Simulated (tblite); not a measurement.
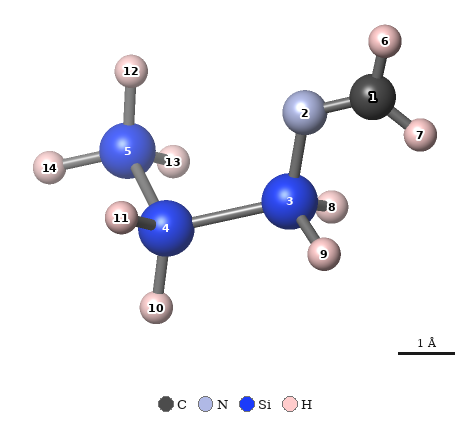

*The starting structure (ball-and-stick view, seen at a tilt; atoms are numbered from 1 in the order of the input).*

Bond lengths as drawn: C–H 1.10 Å, C–N 1.30 Å, H–Si 1.48 to 1.50 Å, N–Si 1.73 Å and Si–Si 2.28 to 2.29 Å.

# Run report: CH9NSi3, geometry relaxation

The run: geometry relaxation of CH9NSi3, SMILES C=N[SiH2][SiH2][SiH3]. Method and program: GFN2-xTB geometry optimisation, gas phase (tblite 0.8.0).

**Input**
```
{"job": {"xc": "GFN2-xTB", "basis": "xTB", "kind": "relax"}, "charge": 0, "multiplicity": 1}
C      2.682900     1.183200     0.553400
N      1.487200     0.686400     0.624100
Si     1.015600    -0.350900    -0.681900
Si    -1.008300    -1.378000    -0.342800
Si    -2.553400     0.304300    -0.330900
H      3.026100     1.844200     1.361000
H      3.387200     1.018100    -0.278500
H      0.984500     0.495500    -1.905200
H      2.094000    -1.350900    -0.865100
H     -1.300700    -2.351200    -1.433800
H     -1.039500    -2.158800     0.943100
H     -2.364000     1.244700     0.797000
H     -2.490700     1.071100    -1.603500
H     -3.921400    -0.258100    -0.231700
```

The first line tells a small driver script what to run in tblite; the rest is the geometry in Å.

Hardware: 1 CPU thread, shared host.

Command:
```bash
OMP_NUM_THREADS=1 python <driver script> task.json out
```

**Output**
```
step      E/eV     max force
  0    -402.15760    3.212
  1    -402.22165    2.923
  2    -402.27806    0.453
  3    -402.29156    0.394
  4    -402.31125    0.358
  5    -402.32231    0.400
  6    -402.34169    0.314
  7    -402.35574    0.319
  8    -402.37562    0.402
  9    -402.39197    0.359
 10    -402.40270    0.220
 11    -402.40800    0.215
 12    -402.41237    0.175
 13    -402.41885    0.229
 14    -402.42628    0.234
 15    -402.43208    0.186
 16    -402.43578    0.170
 17    -402.43878    0.145
 18    -402.44162    0.144
 19    -402.44484    0.162
 20    -402.44823    0.211
 21    -402.45204    0.201
 22    -402.45671    0.169
 23    -402.46153    0.149
 24    -402.46511    0.151
 25    -402.46766    0.146
 26    -402.46999    0.135
 27    -402.47219    0.109
 28    -402.47440    0.128
 29    -402.47680    0.133
 30    -402.47978    0.147
 31    -402.48352    0.188
 32    -402.48756    0.191
 33    -402.49014    0.254
 34    -402.49238    0.141
 35    -402.49392    0.131
 36    -402.49868    0.202
 37    -402.50274    0.235
 38    -402.50985    0.226
 39    -402.51583    0.209
 40    -402.51768    0.490
 41    -402.52506    0.183
 42    -402.52910    0.146
 43    -402.54363    0.553
 44    -402.54976    0.186
 45    -402.55479    0.183
 46    -402.56050    0.818
 47    -402.56840    0.255
 48    -402.57296    0.232
 49    -402.58138    0.659
 50    -402.58821    0.108
 51    -402.58984    0.079
 52    -402.59114    0.140
 53    -402.59200    0.141
 54    -402.59510    0.128
 55    -402.59692    0.135
 56    -402.59979    0.097
 57    -402.60129    0.061
 58    -402.60204    0.043
 59    -402.60232    0.044
 60    -402.60256    0.047
 61    -402.60284    0.039
 62    -402.60321    0.052
 63    -402.60356    0.050
 64    -402.60374    0.037
 65    -402.60386    0.027
 66    -402.60392    0.018
 67    -402.60399    0.020
 68    -402.60409    0.026
 69    -402.60422    0.029
 70    -402.60435    0.035
 71    -402.60444    0.031
 72    -402.60449    0.020
 73    -402.60451    0.012
 74    -402.60453    0.010
 75    -402.60455    0.011
 76    -402.60457    0.014
 77    -402.60460    0.014
 78    -402.60463    0.015
 79    -402.60468    0.016
 80    -402.60472    0.014
 81    -402.60475    0.013
 82    -402.60477    0.011
 83    -402.60479    0.013
 84    -402.60481    0.018
 85    -402.60484    0.023
 86    -402.60488    0.025
 87    -402.60492    0.021
 88    -402.60496    0.019
 89    -402.60500    0.021
 90    -402.60506    0.026
 91    -402.60512    0.025
 92    -402.60518    0.019
 93    -402.60524    0.021
 94    -402.60532    0.028
 95    -402.60542    0.033
 96    -402.60553    0.030
 97    -402.60562    0.022
 98    -402.60569    0.023
 99    -402.60574    0.018
100    -402.60578    0.018
101    -402.60582    0.018
102    -402.60585    0.017
103    -402.60589    0.023
104    -402.60594    0.023
105    -402.60601    0.023
106    -402.60606    0.019
107    -402.60609    0.014
108    -402.60611    0.013
109    -402.60614    0.016
110    -402.60619    0.021
111    -402.60624    0.032
112    -402.60630    0.030
113    -402.60634    0.021
114    -402.60638    0.024
115    -402.60644    0.023
116    -402.60651    0.024
117    -402.60658    0.020
118    -402.60662    0.018
119    -402.60666    0.015
120    -402.60669    0.016
121    -402.60673    0.018
122    -402.60677    0.015
123    -402.60680    0.016
124    -402.60683    0.016
125    -402.60686    0.021
126    -402.60692    0.026
127    -402.60700    0.026
128    -402.60710    0.025
129    -402.60717    0.018
130    -402.60721    0.025
131    -402.60725    0.025
132    -402.60730    0.018
133    -402.60742    0.031
134    -402.60749    0.035
135    -402.60758    0.032
136    -402.60769    0.033
137    -402.60783    0.031
138    -402.60797    0.029
139    -402.60810    0.030
140    -402.60821    0.035
141    -402.60836    0.041
142    -402.60866    0.044
143    -402.60892    0.040
144    -402.60921    0.040
145    -402.60951    0.048
146    -402.60983    0.052
147    -402.61020    0.047
148    -402.61055    0.065
149    -402.61079    0.082
150    -402.61118    0.067
151    -402.61157    0.047
152    -402.61187    0.044
153    -402.61217    0.039
154    -402.61236    0.034
155    -402.61250    0.037
156    -402.61269    0.041
157    -402.61290    0.051
158    -402.61318    0.043
159    -402.61338    0.043
160    -402.61351    0.024
161    -402.61362    0.034
162    -402.61372    0.038
163    -402.61383    0.029
164    -402.61392    0.030
165    -402.61402    0.036
166    -402.61414    0.035
167    -402.61427    0.028
168    -402.61434    0.024
169    -402.61435    0.025
170    -402.61441    0.016
171    -402.61443    0.016
172    -402.61448    0.016
173    -402.61454    0.021
174    -402.61461    0.019
175    -402.61465    0.010
176    -402.61467    0.014
177    -402.61468    0.009
178    -402.61470    0.008
179    -402.61473    0.012
180    -402.61474    0.010
181    -402.61475    0.006
182    -402.61476    0.005
183    -402.61476    0.004
184    -402.61477    0.004
185    -402.61477    0.008
186    -402.61477    0.005
187    -402.61478    0.003
188    -402.61478    0.003
```

**Trajectory as extended XYZ (Å, eV, eV/Å), 7 of the 12 frames kept, from step=0 to step=188**
```
14
Properties=species:S:1:pos:R:3:forces:R:3 step=0 energy=-402.15760
C     2.6829    1.1832    0.5534   -2.1360  -0.4750   0.5530
N     1.4872    0.6864    0.6241    2.9590   1.2410  -0.1500
Si    1.0156   -0.3509   -0.6819   -0.1460  -0.7400  -0.7840
Si   -1.0083   -1.3780   -0.3428    0.1130  -0.3020   0.4060
Si   -2.5534    0.3043   -0.3309   -0.5620   0.2010  -0.0160
H     3.0261    1.8442    1.3610   -0.1550  -0.2950  -0.3080
H     3.3872    1.0181   -0.2785   -0.2650   0.0200   0.3830
H     0.9845    0.4955   -1.9052    0.0710  -0.1910   0.1990
H     2.0940   -1.3509   -0.8651   -0.0190   0.2010  -0.1140
H    -1.3007   -2.3512   -1.4338    0.1430   0.1600   0.3190
H    -1.0395   -2.1588    0.9431   -0.0110   0.1590  -0.5290
H    -2.3640    1.2447    0.7970   -0.0980  -0.1490  -0.2890
H    -2.4907    1.0711   -1.6035   -0.0680  -0.0990   0.3420
H    -3.9214   -0.2581   -0.2317    0.1730   0.2690  -0.0120
14
Properties=species:S:1:pos:R:3:forces:R:3 step=34 energy=-402.49238
C     2.6410    1.1745    0.6422    0.0540   0.0250   0.0530
N     1.5794    0.6347    0.2807   -0.0830   0.0610   0.0030
Si    1.1497   -0.4934   -0.9636    0.0100   0.0190   0.0390
Si   -0.9257   -1.2400   -0.2829   -0.0380  -0.0300  -0.0250
Si   -2.6279    0.3307   -0.2717    0.0090   0.0290   0.0120
H     2.6247    1.8680    1.4801   -0.0380   0.0660   0.0220
H     3.6291    1.0243    0.1964   -0.0020  -0.1370  -0.0350
H     1.1101    0.3102   -2.1911   -0.0440  -0.0010  -0.0220
H     2.1876   -1.5045   -1.1956    0.0760  -0.0410  -0.0370
H    -1.3326   -2.2876   -1.2437    0.0430  -0.0180   0.0370
H    -0.8967   -1.9676    1.0042    0.0300   0.0520  -0.0820
H    -2.5360    1.3120    0.8111   -0.0050  -0.0260   0.0490
H    -2.6530    1.1343   -1.5004   -0.0070  -0.0500  -0.0150
H    -3.9502   -0.2962   -0.1607   -0.0050   0.0520   0.0000
14
Properties=species:S:1:pos:R:3:forces:R:3 step=68 energy=-402.60409
C     2.4954    1.0937    0.7052   -0.0190  -0.0070   0.0010
N     1.5795    0.8867   -0.1171    0.0140   0.0090   0.0120
Si    1.1766   -0.4154   -1.1630    0.0070   0.0010  -0.0080
Si   -0.8374   -1.1679   -0.3074   -0.0090  -0.0080  -0.0230
Si   -2.5918    0.3381   -0.2269   -0.0030   0.0020   0.0150
H     2.4891    2.0061    1.2977   -0.0040  -0.0030  -0.0140
H     3.3334    0.4142    0.8900   -0.0080   0.0090   0.0000
H     1.0534    0.2730   -2.4505   -0.0040   0.0040   0.0140
H     2.2212   -1.4420   -1.3223    0.0070  -0.0140  -0.0060
H    -1.2263   -2.3410   -1.1136    0.0010   0.0100   0.0010
H    -0.6346   -1.7517    1.0313    0.0090  -0.0110   0.0150
H    -2.4769    1.2674    0.9003    0.0020   0.0080  -0.0120
H    -2.6841    1.1511   -1.4435    0.0060  -0.0060   0.0100
H    -3.8982   -0.3129   -0.0752    0.0000   0.0060  -0.0060
14
Properties=species:S:1:pos:R:3:forces:R:3 step=102 energy=-402.60585
C     2.4429    1.1110    0.7110   -0.0130  -0.0080  -0.0080
N     1.5455    0.8729   -0.1227    0.0010   0.0030  -0.0040
Si    1.1734   -0.4360   -1.1700    0.0010  -0.0140   0.0040
Si   -0.8359   -1.2067   -0.3155    0.0130  -0.0020   0.0060
Si   -2.5455    0.3484   -0.2088   -0.0070   0.0040  -0.0040
H     2.4026    2.0298    1.2915    0.0050   0.0020   0.0050
H     3.2958    0.4565    0.9152   -0.0060   0.0050  -0.0010
H     1.0327    0.2593   -2.4519    0.0070  -0.0040   0.0050
H     2.2327   -1.4474   -1.3365   -0.0010   0.0020  -0.0020
H    -1.2462   -2.3578   -1.1412    0.0000   0.0100  -0.0040
H    -0.6255   -1.8224    1.0092   -0.0030   0.0060  -0.0060
H    -2.3786    1.2943    0.8975   -0.0020  -0.0060   0.0010
H    -2.6193    1.1457   -1.4371   -0.0050  -0.0010   0.0040
H    -3.8752   -0.2482   -0.0354    0.0090   0.0040   0.0050
14
Properties=species:S:1:pos:R:3:forces:R:3 step=119 energy=-402.60666
C     2.3861    1.1169    0.7134    0.0100   0.0000   0.0010
N     1.5231    0.8666   -0.1521    0.0010   0.0130  -0.0030
Si    1.1883   -0.4582   -1.1914   -0.0030   0.0020   0.0120
Si   -0.8252   -1.2133   -0.3333    0.0030   0.0060  -0.0020
Si   -2.5138    0.3623   -0.1922   -0.0060   0.0030   0.0000
H     2.3213    2.0394    1.2865   -0.0100  -0.0040  -0.0100
H     3.2346    0.4694    0.9539    0.0040  -0.0020   0.0010
H     1.0590    0.2189   -2.4837    0.0050  -0.0010   0.0030
H     2.2614   -1.4586   -1.3324   -0.0050  -0.0040   0.0060
H    -1.2563   -2.3519   -1.1643   -0.0020  -0.0030  -0.0070
H    -0.6146   -1.8364    0.9877    0.0030  -0.0050  -0.0050
H    -2.3073    1.3058    0.9094   -0.0020  -0.0040   0.0020
H    -2.6146    1.1623   -1.4167   -0.0040  -0.0080   0.0040
H    -3.8428   -0.2236    0.0201    0.0060   0.0080   0.0000
14
Properties=species:S:1:pos:R:3:forces:R:3 step=153 energy=-402.61217
C     2.2435    1.2250    0.6784   -0.0210  -0.0160   0.0060
N     1.4666    0.8695   -0.2308    0.0150   0.0030  -0.0050
Si    1.2530   -0.5580   -1.1611   -0.0110  -0.0080  -0.0180
Si   -0.8446   -1.2550   -0.4691   -0.0280  -0.0170  -0.0090
Si   -2.4265    0.3923   -0.0851   -0.0070  -0.0070  -0.0080
H     2.1093    2.1971    1.1475    0.0130   0.0010  -0.0060
H     3.0733    0.6222    1.0600    0.0010   0.0120   0.0010
H     1.2825   -0.0140   -2.5226    0.0030  -0.0140   0.0360
H     2.3296   -1.5636   -1.0722   -0.0200   0.0250   0.0000
H    -1.3334   -2.2084   -1.4847    0.0080   0.0240   0.0190
H    -0.7251   -2.1021    0.7344    0.0140   0.0020  -0.0090
H    -2.0094    1.3267    0.9640    0.0010  -0.0100   0.0000
H    -2.6824    1.1917   -1.2861    0.0020   0.0060  -0.0060
H    -3.7370   -0.1240    0.3326    0.0300  -0.0010   0.0000
14
Properties=species:S:1:pos:R:3:forces:R:3 step=188 energy=-402.61478
C     2.0901    1.3202    0.6262   -0.0010   0.0000  -0.0010
N     1.4306    0.8724   -0.3332    0.0010   0.0000   0.0010
Si    1.3011   -0.6505   -1.1171    0.0010   0.0000   0.0000
Si   -0.8706   -1.2761   -0.6153   -0.0030  -0.0010   0.0000
Si   -2.3253    0.4072    0.0210    0.0000  -0.0020   0.0000
H     1.9300    2.3445    0.9552    0.0000   0.0000  -0.0010
H     2.8432    0.7548    1.1837   -0.0020   0.0010  -0.0010
H     1.5246   -0.2632   -2.5112   -0.0010   0.0000   0.0000
H     2.3364   -1.6422   -0.7739    0.0010   0.0000   0.0010
H    -1.3961   -1.9987   -1.7873    0.0010   0.0010  -0.0010
H    -0.8438   -2.3259    0.4221    0.0010   0.0010   0.0010
H    -1.7096    1.3115    0.9961    0.0000   0.0010   0.0030
H    -2.7551    1.2302   -1.1122    0.0020   0.0010   0.0010
H    -3.5563   -0.0847    0.6510    0.0000  -0.0010  -0.0020
```

**Key numbers**

- outcome: converged
- total energy: −402.6148 eV
- wall time: 4.2 s
- peak memory: 0.18 GiB

Hardware used: one thread of Intel Xeon at 2.5 GHz. The machine was shared with other jobs.
